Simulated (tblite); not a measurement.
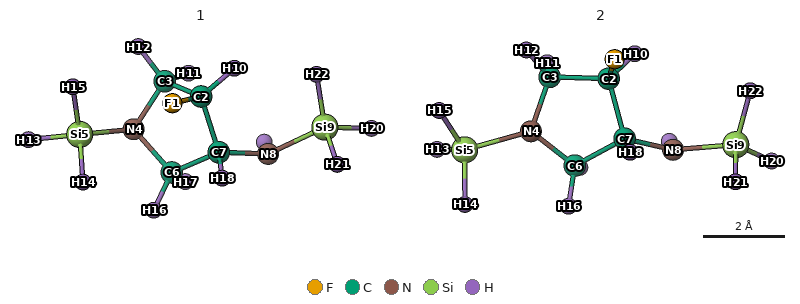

Two geometries of C$_{4}$H$_{13}$FN$_{2}$Si$_{2}$, drawn at one scale. One is the start of a relaxation, the other its converged end. A ball-and-stick model, seen at a tilt.

Theory: GFN2-xTB geometry optimisation, gas phase in tblite. 

Which geometry has the lower energy?

Structure 2 is the relaxed one. The F atom moves most after the best rigid fit: 1.53 Å. By element the largest moves are F 1.53 Å, H 1.11 Å, N 0.77 Å, Si 0.62 Å, C 0.60 Å. Some distances before and after: N–Si 1.776 → 1.723 Å, C–H 1.127 → 1.088 Å, C–C 1.514 → 1.548 Å, C–C 1.500 → 1.532 Å. Among the angles between lasting bonds that change: C–N–Si 112.9° → 124.7°, Si–N–C 114.0° → 125.6°, N–Si–H 113.9° → 105.2°. Among other motions, torsion angles change about C–C by about 35°, C–C by about 30°, C–C by about 30°. The energy falls by 0.708 eV in 147 geometry steps.

Run time: the GFN2-xTB geometry optimisation behind this (22 atoms in its input) took 1.4 s on one thread of Arm Neoverse V1, with a peak memory of 0.18 GiB. The host was shared with other jobs.
